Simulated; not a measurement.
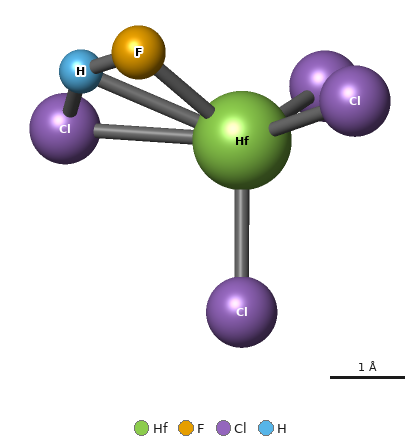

Figure 1. The starting structure (ball-and-stick view, seen at an oblique angle). Sticks mark near contacts.

# HfHCl4F: molecular dynamics (part 1 of 4)

The run: molecular dynamics of HfHCl4F. Method and program: RKS B3LYP-D4/def2-SVP.

It belongs to a series of runs on one base structure; here: dynamics from the highest image of the converged band.

### Input file
```yaml
crystal:
  periodic: [false, false, false]
  atoms:
    - { symbol: Hf, position_ang: [-0.333473, 0.0, -0.046865] }
    - { symbol: F, position_ang: [-0.059865, -4.0e-06, 2.057569] }
    - { symbol: Cl, position_ang: [2.005183, 3.0e-06, -0.231728] }
    - { symbol: Cl, position_ang: [-0.898415, 1.919087, -1.251519] }
    - { symbol: Cl, position_ang: [-0.898414, -1.91909, -1.251517] }
    - { symbol: Cl, position_ang: [-2.567332, 4.0e-06, 1.391401] }
    - { symbol: H, position_ang: [-1.231785, -1.0e-06, 2.16896] }
basis:
  gaussian: { orbitals: def2-SVP }
hamiltonian:
  xc: b3lyp
  dispersion: d4
md:
  timestep: 0.5
  n_steps: 200
  ensemble: nve
  temperature: 100.0
  initial_velocities: maxwell_boltzmann
  seed: 3542
```

Machine: 4 threads of Intel Xeon (Sapphire Rapids), 32 GiB of memory available, shared host.

Run as:
```bash
dft run input.yaml --threads 4 --pin off --max-ram 5120MiB --backend cpu --events-out ev --progress --plain --runs-dir out
```

### The program's output
```
Engine: dft, x86_64-unknown-linux-gnu
Functional definition: B3LYP
  parameter a0 = 0.2
  parameter ax = 0.72
  parameter ac = 0.81
  exchange = (1 - a0 - ax)*slater_x + ax*b88_x + a0*exact_x
  correlation = (1 - ac)*vwn_rpa_c + ac*lyp_c
1225 factors; integrals over basis functions are off by at most 4.0e-4 eV
mean field evaluation 1: about -54120.7814 eV, gradient 3.6e1 eV
mean field evaluation 2: about -54110.0363 eV, gradient 8.2e1 eV
mean field evaluation 4: about -54123.4622 eV, gradient 3.8e0 eV
mean field evaluation 8: about -54123.5427 eV, gradient 4.1e-2 eV
mean field evaluation 16: about -54123.5427 eV, gradient 7.0e-5 eV
mean field -54123.54266206 eV, -1989.0035065760 hartree, gradient 7.0e-5 eV, S^2 0.000000; 0 other end points of the search recorded, 0 dependent functions left out
the calculation of the forces begins
reference -54123.54299908 eV, -1989.0035189611 hartree; 45, 45 occupied and 78, 78 virtual orbitals, 1225 factors
md step     0: t =     0.00 fs  T =   100.0 K  F+E_penalty+E_count = -54123.95853156 eV  E_kin = 0.064630 eV  conserved = -54123.89390156 eV  (27 SCF iters)
these checks for a lower state are left out or cut short: starts, cluster_reference, orbital_swaps, neighbouring_geometries, increment
1225 factors; integrals over basis functions are off by at most 4.0e-4 eV
mean field -54123.54260436 eV, -1989.0035044553 hartree, gradient 9.7e-6 eV, S^2 0.000000; 0 other end points of the search recorded, 0 dependent functions left out
the calculation of the forces begins
reference -54123.54294142 eV, -1989.0035168421 hartree; 45, 45 occupied and 78, 78 virtual orbitals, 1225 factors
md step     1: t =     0.50 fs  T =    99.9 K  F+E_penalty+E_count = -54123.95843621 eV  E_kin = 0.064535 eV  conserved = -54123.89390093 eV  (34 SCF iters, 3 dispersion substeps)
[... from here on the SCF iterations and repeated set-up lines of each step are left out, up to the last step ...]
md step     2: t =     1.00 fs  T =    99.2 K  F+E_penalty+E_count = -54123.95798273 eV  E_kin = 0.064084 eV  conserved = -54123.89389877 eV  (34 SCF iters, 3 dispersion substeps)
md step     3: t =     1.50 fs  T =    98.0 K  F+E_penalty+E_count = -54123.95720536 eV  E_kin = 0.063310 eV  conserved = -54123.89389571 eV  (34 SCF iters, 3 dispersion substeps)
md step     4: t =     2.00 fs  T =    96.3 K  F+E_penalty+E_count = -54123.95615685 eV  E_kin = 0.062265 eV  conserved = -54123.89389152 eV  (34 SCF iters, 3 dispersion substeps)
md step     5: t =     2.50 fs  T =    94.4 K  F+E_penalty+E_count = -54123.95490630 eV  E_kin = 0.061020 eV  conserved = -54123.89388659 eV  (34 SCF iters, 3 dispersion substeps)
md step     6: t =     3.00 fs  T =    92.3 K  F+E_penalty+E_count = -54123.95353373 eV  E_kin = 0.059652 eV  conserved = -54123.89388132 eV  (34 SCF iters, 3 dispersion substeps)
md step     7: t =     3.50 fs  T =    90.1 K  F+E_penalty+E_count = -54123.95212450 eV  E_kin = 0.058248 eV  conserved = -54123.89387606 eV  (33 SCF iters, 3 dispersion substeps)
md step     8: t =     4.00 fs  T =    88.0 K  F+E_penalty+E_count = -54123.95076354 eV  E_kin = 0.056892 eV  conserved = -54123.89387118 eV  (34 SCF iters, 3 dispersion substeps)
md step     9: t =     4.50 fs  T =    86.1 K  F+E_penalty+E_count = -54123.94952945 eV  E_kin = 0.055662 eV  conserved = -54123.89386718 eV  (34 SCF iters, 3 dispersion substeps)
md step    10: t =     5.00 fs  T =    84.5 K  F+E_penalty+E_count = -54123.94848829 eV  E_kin = 0.054624 eV  conserved = -54123.89386396 eV  (34 SCF iters, 3 dispersion substeps)
md step    11: t =     5.50 fs  T =    83.3 K  F+E_penalty+E_count = -54123.94769004 eV  E_kin = 0.053828 eV  conserved = -54123.89386215 eV  (33 SCF iters, 3 dispersion substeps)
md step    12: t =     6.00 fs  T =    82.5 K  F+E_penalty+E_count = -54123.94716355 eV  E_kin = 0.053302 eV  conserved = -54123.89386182 eV  (32 SCF iters, 3 dispersion substeps)
md step    13: t =     6.50 fs  T =    82.1 K  F+E_penalty+E_count = -54123.94691460 eV  E_kin = 0.053052 eV  conserved = -54123.89386296 eV  (32 SCF iters, 3 dispersion substeps)
md step    14: t =     7.00 fs  T =    82.1 K  F+E_penalty+E_count = -54123.94692439 eV  E_kin = 0.053059 eV  conserved = -54123.89386492 eV  (32 SCF iters, 3 dispersion substeps)
md step    15: t =     7.50 fs  T =    82.4 K  F+E_penalty+E_count = -54123.94715273 eV  E_kin = 0.053284 eV  conserved = -54123.89386886 eV  (33 SCF iters, 3 dispersion substeps)
md step    16: t =     8.00 fs  T =    83.0 K  F+E_penalty+E_count = -54123.94753651 eV  E_kin = 0.053663 eV  conserved = -54123.89387369 eV  (27 SCF iters, 3 dispersion substeps)
md step    17: t =     8.50 fs  T =    83.7 K  F+E_penalty+E_count = -54123.94799694 eV  E_kin = 0.054118 eV  conserved = -54123.89387944 eV  (33 SCF iters, 3 dispersion substeps)
md step    18: t =     9.00 fs  T =    84.4 K  F+E_penalty+E_count = -54123.94844339 eV  E_kin = 0.054558 eV  conserved = -54123.89388550 eV  (33 SCF iters, 3 dispersion substeps)
md step    19: t =     9.50 fs  T =    84.9 K  F+E_penalty+E_count = -54123.94878093 eV  E_kin = 0.054890 eV  conserved = -54123.89389139 eV  (33 SCF iters, 3 dispersion substeps)
md step    20: t =    10.00 fs  T =    85.1 K  F+E_penalty+E_count = -54123.94891830 eV  E_kin = 0.055021 eV  conserved = -54123.89389685 eV  (33 SCF iters, 3 dispersion substeps)
md step    21: t =    10.50 fs  T =    84.9 K  F+E_penalty+E_count = -54123.94877512 eV  E_kin = 0.054874 eV  conserved = -54123.89390080 eV  (32 SCF iters, 3 dispersion substeps)
md step    22: t =    11.00 fs  T =    84.2 K  F+E_penalty+E_count = -54123.94829202 eV  E_kin = 0.054389 eV  conserved = -54123.89390305 eV  (33 SCF iters, 3 dispersion substeps)
md step    23: t =    11.50 fs  T =    82.8 K  F+E_penalty+E_count = -54123.94743726 eV  E_kin = 0.053534 eV  conserved = -54123.89390322 eV  (33 SCF iters, 3 dispersion substeps)
md step    24: t =    12.00 fs  T =    80.9 K  F+E_penalty+E_count = -54123.94621320 eV  E_kin = 0.052312 eV  conserved = -54123.89390103 eV  (33 SCF iters, 3 dispersion substeps)
md step    25: t =    12.50 fs  T =    78.5 K  F+E_penalty+E_count = -54123.94466015 eV  E_kin = 0.050764 eV  conserved = -54123.89389649 eV  (32 SCF iters, 3 dispersion substeps)
md step    26: t =    13.00 fs  T =    75.8 K  F+E_penalty+E_count = -54123.94285645 eV  E_kin = 0.048967 eV  conserved = -54123.89388964 eV  (33 SCF iters, 3 dispersion substeps)
md step    27: t =    13.50 fs  T =    72.8 K  F+E_penalty+E_count = -54123.94091519 eV  E_kin = 0.047034 eV  conserved = -54123.89388144 eV  (33 SCF iters, 3 dispersion substeps)
md step    28: t =    14.00 fs  T =    69.8 K  F+E_penalty+E_count = -54123.93897411 eV  E_kin = 0.045102 eV  conserved = -54123.89387249 eV  (33 SCF iters, 3 dispersion substeps)
md step    29: t =    14.50 fs  T =    67.0 K  F+E_penalty+E_count = -54123.93718309 eV  E_kin = 0.043319 eV  conserved = -54123.89386382 eV  (33 SCF iters, 3 dispersion substeps)
md step    30: t =    15.00 fs  T =    64.7 K  F+E_penalty+E_count = -54123.93568717 eV  E_kin = 0.041831 eV  conserved = -54123.89385651 eV  (34 SCF iters, 3 dispersion substeps)
md step    31: t =    15.50 fs  T =    63.1 K  F+E_penalty+E_count = -54123.93460864 eV  E_kin = 0.040757 eV  conserved = -54123.89385154 eV  (34 SCF iters, 3 dispersion substeps)
md step    32: t =    16.00 fs  T =    62.2 K  F+E_penalty+E_count = -54123.93403058 eV  E_kin = 0.040181 eV  conserved = -54123.89384942 eV  (34 SCF iters, 3 dispersion substeps)
md step    33: t =    16.50 fs  T =    62.1 K  F+E_penalty+E_count = -54123.93398584 eV  E_kin = 0.040135 eV  conserved = -54123.89385084 eV  (28 SCF iters, 3 dispersion substeps)
md step    34: t =    17.00 fs  T =    62.8 K  F+E_penalty+E_count = -54123.93445094 eV  E_kin = 0.040596 eV  conserved = -54123.89385544 eV  (34 SCF iters, 3 dispersion substeps)
md step    35: t =    17.50 fs  T =    64.2 K  F+E_penalty+E_count = -54123.93534972 eV  E_kin = 0.041487 eV  conserved = -54123.89386260 eV  (33 SCF iters, 3 dispersion substeps)
md step    36: t =    18.00 fs  T =    66.1 K  F+E_penalty+E_count = -54123.93656336 eV  E_kin = 0.042692 eV  conserved = -54123.89387140 eV  (32 SCF iters, 3 dispersion substeps)
md step    37: t =    18.50 fs  T =    68.2 K  F+E_penalty+E_count = -54123.93794601 eV  E_kin = 0.044065 eV  conserved = -54123.89388073 eV  (34 SCF iters, 3 dispersion substeps)
md step    38: t =    19.00 fs  T =    70.3 K  F+E_penalty+E_count = -54123.93934310 eV  E_kin = 0.045454 eV  conserved = -54123.89388951 eV  (34 SCF iters, 3 dispersion substeps)
md step    39: t =    19.50 fs  T =    72.3 K  F+E_penalty+E_count = -54123.94060929 eV  E_kin = 0.046712 eV  conserved = -54123.89389680 eV  (33 SCF iters, 3 dispersion substeps)
md step    40: t =    20.00 fs  T =    73.8 K  F+E_penalty+E_count = -54123.94162393 eV  E_kin = 0.047722 eV  conserved = -54123.89390195 eV  (33 SCF iters, 3 dispersion substeps)
md step    41: t =    20.50 fs  T =    74.9 K  F+E_penalty+E_count = -54123.94230201 eV  E_kin = 0.048397 eV  conserved = -54123.89390455 eV  (33 SCF iters, 3 dispersion substeps)
md step    42: t =    21.00 fs  T =    75.3 K  F+E_penalty+E_count = -54123.94260047 eV  E_kin = 0.048696 eV  conserved = -54123.89390450 eV  (33 SCF iters, 3 dispersion substeps)
md step    43: t =    21.50 fs  T =    75.2 K  F+E_penalty+E_count = -54123.94251985 eV  E_kin = 0.048618 eV  conserved = -54123.89390193 eV  (33 SCF iters, 3 dispersion substeps)
md step    44: t =    22.00 fs  T =    74.6 K  F+E_penalty+E_count = -54123.94210199 eV  E_kin = 0.048205 eV  conserved = -54123.89389722 eV  (33 SCF iters, 3 dispersion substeps)
md step    45: t =    22.50 fs  T =    73.5 K  F+E_penalty+E_count = -54123.94142433 eV  E_kin = 0.047534 eV  conserved = -54123.89389071 eV  (33 SCF iters, 3 dispersion substeps)
md step    46: t =    23.00 fs  T =    72.3 K  F+E_penalty+E_count = -54123.94059281 eV  E_kin = 0.046710 eV  conserved = -54123.89388299 eV  (34 SCF iters, 3 dispersion substeps)
md step    47: t =    23.50 fs  T =    71.0 K  F+E_penalty+E_count = -54123.93973255 eV  E_kin = 0.045858 eV  conserved = -54123.89387467 eV  (34 SCF iters, 3 dispersion substeps)
md step    48: t =    24.00 fs  T =    69.8 K  F+E_penalty+E_count = -54123.93897821 eV  E_kin = 0.045112 eV  conserved = -54123.89386637 eV  (34 SCF iters, 3 dispersion substeps)
md step    49: t =    24.50 fs  T =    69.0 K  F+E_penalty+E_count = -54123.93846382 eV  E_kin = 0.044605 eV  conserved = -54123.89385871 eV  (33 SCF iters, 3 dispersion substeps)
md step    50: t =    25.00 fs  T =    68.8 K  F+E_penalty+E_count = -54123.93831266 eV  E_kin = 0.044460 eV  conserved = -54123.89385238 eV  (29 SCF iters, 3 dispersion substeps)
md step    51: t =    25.50 fs  T =    69.3 K  F+E_penalty+E_count = -54123.93862707 eV  E_kin = 0.044779 eV  conserved = -54123.89384787 eV  (34 SCF iters, 3 dispersion substeps)
md step    52: t =    26.00 fs  T =    70.6 K  F+E_penalty+E_count = -54123.93947923 eV  E_kin = 0.045633 eV  conserved = -54123.89384582 eV  (32 SCF iters, 3 dispersion substeps)
md step    53: t =    26.50 fs  T =    72.8 K  F+E_penalty+E_count = -54123.94090171 eV  E_kin = 0.047055 eV  conserved = -54123.89384655 eV  (33 SCF iters, 3 dispersion substeps)
md step    54: t =    27.00 fs  T =    75.9 K  F+E_penalty+E_count = -54123.94288065 eV  E_kin = 0.049029 eV  conserved = -54123.89385120 eV  (33 SCF iters, 3 dispersion substeps)
md step    55: t =    27.50 fs  T =    79.7 K  F+E_penalty+E_count = -54123.94534732 eV  E_kin = 0.051488 eV  conserved = -54123.89385962 eV  (33 SCF iters, 3 dispersion substeps)
md step    56: t =    28.00 fs  T =    84.0 K  F+E_penalty+E_count = -54123.94817573 eV  E_kin = 0.054304 eV  conserved = -54123.89387175 eV  (33 SCF iters, 3 dispersion substeps)
md step    57: t =    28.50 fs  T =    88.7 K  F+E_penalty+E_count = -54123.95118310 eV  E_kin = 0.057296 eV  conserved = -54123.89388743 eV  (33 SCF iters, 3 dispersion substeps)
md step    58: t =    29.00 fs  T =    93.2 K  F+E_penalty+E_count = -54123.95413647 eV  E_kin = 0.060231 eV  conserved = -54123.89390574 eV  (33 SCF iters, 3 dispersion substeps)
md step    59: t =    29.50 fs  T =    97.2 K  F+E_penalty+E_count = -54123.95676951 eV  E_kin = 0.062845 eV  conserved = -54123.89392490 eV  (33 SCF iters, 3 dispersion substeps)
md step    60: t =    30.00 fs  T =   100.4 K  F+E_penalty+E_count = -54123.95881183 eV  E_kin = 0.064870 eV  conserved = -54123.89394217 eV  (33 SCF iters, 3 dispersion substeps)
md step    61: t =    30.50 fs  T =   102.2 K  F+E_penalty+E_count = -54123.96003238 eV  E_kin = 0.066078 eV  conserved = -54123.89395398 eV  (33 SCF iters, 3 dispersion substeps)
md step    62: t =    31.00 fs  T =   102.6 K  F+E_penalty+E_count = -54123.96029465 eV  E_kin = 0.066338 eV  conserved = -54123.89395635 eV  (33 SCF iters, 3 dispersion substeps)
md step    63: t =    31.50 fs  T =   101.6 K  F+E_penalty+E_count = -54123.95961480 eV  E_kin = 0.065669 eV  conserved = -54123.89394614 eV  (33 SCF iters, 3 dispersion substeps)
md step    64: t =    32.00 fs  T =    99.5 K  F+E_penalty+E_count = -54123.95820535 eV  E_kin = 0.064283 eV  conserved = -54123.89392260 eV  (33 SCF iters, 3 dispersion substeps)
md step    65: t =    32.50 fs  T =    96.8 K  F+E_penalty+E_count = -54123.95648062 eV  E_kin = 0.062592 eV  conserved = -54123.89388873 eV  (33 SCF iters, 3 dispersion substeps)
md step    66: t =    33.00 fs  T =    94.6 K  F+E_penalty+E_count = -54123.95500322 eV  E_kin = 0.061151 eV  conserved = -54123.89385197 eV  (32 SCF iters, 3 dispersion substeps)
md step    67: t =    33.50 fs  T =    93.7 K  F+E_penalty+E_count = -54123.95436563 eV  E_kin = 0.060543 eV  conserved = -54123.89382258 eV  (33 SCF iters, 3 dispersion substeps)
md step    68: t =    34.00 fs  T =    94.7 K  F+E_penalty+E_count = -54123.95503159 eV  E_kin = 0.061221 eV  conserved = -54123.89381051 eV  (28 SCF iters, 3 dispersion substeps)
md step    69: t =    34.50 fs  T =    98.0 K  F+E_penalty+E_count = -54123.95718794 eV  E_kin = 0.063367 eV  conserved = -54123.89382102 eV  (34 SCF iters, 3 dispersion substeps)
md step    70: t =    35.00 fs  T =   103.4 K  F+E_penalty+E_count = -54123.96066770 eV  E_kin = 0.066816 eV  conserved = -54123.89385205 eV  (34 SCF iters, 3 dispersion substeps)
md step    71: t =    35.50 fs  T =   110.0 K  F+E_penalty+E_count = -54123.96498146 eV  E_kin = 0.071086 eV  conserved = -54123.89389512 eV  (33 SCF iters, 3 dispersion substeps)
md step    72: t =    36.00 fs  T =   116.8 K  F+E_penalty+E_count = -54123.96944699 eV  E_kin = 0.075508 eV  conserved = -54123.89393866 eV  (33 SCF iters, 3 dispersion substeps)
md step    73: t =    36.50 fs  T =   122.8 K  F+E_penalty+E_count = -54123.97336792 eV  E_kin = 0.079396 eV  conserved = -54123.89397228 eV  (33 SCF iters, 3 dispersion substeps)
md step    74: t =    37.00 fs  T =   127.2 K  F+E_penalty+E_count = -54123.97619765 eV  E_kin = 0.082208 eV  conserved = -54123.89398966 eV  (33 SCF iters, 3 dispersion substeps)
md step    75: t =    37.50 fs  T =   129.4 K  F+E_penalty+E_count = -54123.97764252 eV  E_kin = 0.083653 eV  conserved = -54123.89398921 eV  (33 SCF iters, 3 dispersion substeps)
md step    76: t =    38.00 fs  T =   129.5 K  F+E_penalty+E_count = -54123.97769018 eV  E_kin = 0.083717 eV  conserved = -54123.89397337 eV  (32 SCF iters, 3 dispersion substeps)
md step    77: t =    38.50 fs  T =   127.8 K  F+E_penalty+E_count = -54123.97657512 eV  E_kin = 0.082628 eV  conserved = -54123.89394675 eV  (33 SCF iters, 3 dispersion substeps)
md step    78: t =    39.00 fs  T =   125.0 K  F+E_penalty+E_count = -54123.97470737 eV  E_kin = 0.080793 eV  conserved = -54123.89391477 eV  (33 SCF iters, 3 dispersion substeps)
md step    79: t =    39.50 fs  T =   121.8 K  F+E_penalty+E_count = -54123.97258790 eV  E_kin = 0.078705 eV  conserved = -54123.89388243 eV  (34 SCF iters, 3 dispersion substeps)
md step    80: t =    40.00 fs  T =   118.9 K  F+E_penalty+E_count = -54123.97072800 eV  E_kin = 0.076874 eV  conserved = -54123.89385400 eV  (33 SCF iters, 3 dispersion substeps)
md step    81: t =    40.50 fs  T =   117.2 K  F+E_penalty+E_count = -54123.96957971 eV  E_kin = 0.075747 eV  conserved = -54123.89383284 eV  (33 SCF iters, 3 dispersion substeps)
md step    82: t =    41.00 fs  T =   117.1 K  F+E_penalty+E_count = -54123.96947931 eV  E_kin = 0.075658 eV  conserved = -54123.89382158 eV  (32 SCF iters, 3 dispersion substeps)
md step    83: t =    41.50 fs  T =   118.8 K  F+E_penalty+E_count = -54123.97060332 eV  E_kin = 0.076780 eV  conserved = -54123.89382286 eV  (33 SCF iters, 3 dispersion substeps)
md step    84: t =    42.00 fs  T =   122.4 K  F+E_penalty+E_count = -54123.97293342 eV  E_kin = 0.079096 eV  conserved = -54123.89383757 eV  (32 SCF iters, 3 dispersion substeps)
md step    85: t =    42.50 fs  T =   127.5 K  F+E_penalty+E_count = -54123.97623800 eV  E_kin = 0.082372 eV  conserved = -54123.89386626 eV  (28 SCF iters, 3 dispersion substeps)
md step    86: t =    43.00 fs  T =   133.3 K  F+E_penalty+E_count = -54123.98007119 eV  E_kin = 0.086164 eV  conserved = -54123.89390733 eV  (33 SCF iters, 3 dispersion substeps)
md step    87: t =    43.50 fs  T =   139.0 K  F+E_penalty+E_count = -54123.98380530 eV  E_kin = 0.089849 eV  conserved = -54123.89395616 eV  (33 SCF iters, 3 dispersion substeps)
md step    88: t =    44.00 fs  T =   143.4 K  F+E_penalty+E_count = -54123.98671045 eV  E_kin = 0.092706 eV  conserved = -54123.89400421 eV  (33 SCF iters, 3 dispersion substeps)
md step    89: t =    44.50 fs  T =   145.5 K  F+E_penalty+E_count = -54123.98809377 eV  E_kin = 0.094055 eV  conserved = -54123.89403899 eV  (33 SCF iters, 3 dispersion substeps)
md step    90: t =    45.00 fs  T =   144.6 K  F+E_penalty+E_count = -54123.98749320 eV  E_kin = 0.093447 eV  conserved = -54123.89404635 eV  (32 SCF iters, 3 dispersion substeps)
md step    91: t =    45.50 fs  T =   140.6 K  F+E_penalty+E_count = -54123.98488717 eV  E_kin = 0.090871 eV  conserved = -54123.89401633 eV  (33 SCF iters, 3 dispersion substeps)
md step    92: t =    46.00 fs  T =   134.4 K  F+E_penalty+E_count = -54123.98083499 eV  E_kin = 0.086885 eV  conserved = -54123.89394978 eV  (33 SCF iters, 3 dispersion substeps)
md step    93: t =    46.50 fs  T =   127.8 K  F+E_penalty+E_count = -54123.97644160 eV  E_kin = 0.082577 eV  conserved = -54123.89386422 eV  (33 SCF iters, 3 dispersion substeps)
md step    94: t =    47.00 fs  T =   122.7 K  F+E_penalty+E_count = -54123.97307346 eV  E_kin = 0.079283 eV  conserved = -54123.89379083 eV  (33 SCF iters, 3 dispersion substeps)
md step    95: t =    47.50 fs  T =   120.9 K  F+E_penalty+E_count = -54123.97187755 eV  E_kin = 0.078116 eV  conserved = -54123.89376182 eV  (33 SCF iters, 3 dispersion substeps)
md step    96: t =    48.00 fs  T =   123.0 K  F+E_penalty+E_count = -54123.97330185 eV  E_kin = 0.079510 eV  conserved = -54123.89379189 eV  (33 SCF iters, 3 dispersion substeps)
md step    97: t =    48.50 fs  T =   128.4 K  F+E_penalty+E_count = -54123.97687650 eV  E_kin = 0.083007 eV  conserved = -54123.89386952 eV  (34 SCF iters, 3 dispersion substeps)
md step    98: t =    49.00 fs  T =   135.3 K  F+E_penalty+E_count = -54123.98138849 eV  E_kin = 0.087425 eV  conserved = -54123.89396343 eV  (33 SCF iters, 3 dispersion substeps)
md step    99: t =    49.50 fs  T =   141.3 K  F+E_penalty+E_count = -54123.98535789 eV  E_kin = 0.091319 eV  conserved = -54123.89403910 eV  (32 SCF iters, 3 dispersion substeps)
md step   100: t =    50.00 fs  T =   144.7 K  F+E_penalty+E_count = -54123.98756668 eV  E_kin = 0.093492 eV  conserved = -54123.89407426 eV  (32 SCF iters, 3 dispersion substeps)
md step   101: t =    50.50 fs  T =   144.4 K  F+E_penalty+E_count = -54123.98740947 eV  E_kin = 0.093344 eV  conserved = -54123.89406516 eV  (32 SCF iters, 3 dispersion substeps)
```

The B3LYP-D4/def2-SVP dynamics run behind this (7 atoms in its input) took 5.9 min of wall time on 4 threads of Intel Xeon Platinum 8488C (Sapphire Rapids). The machine was shared, and the program was a development build.
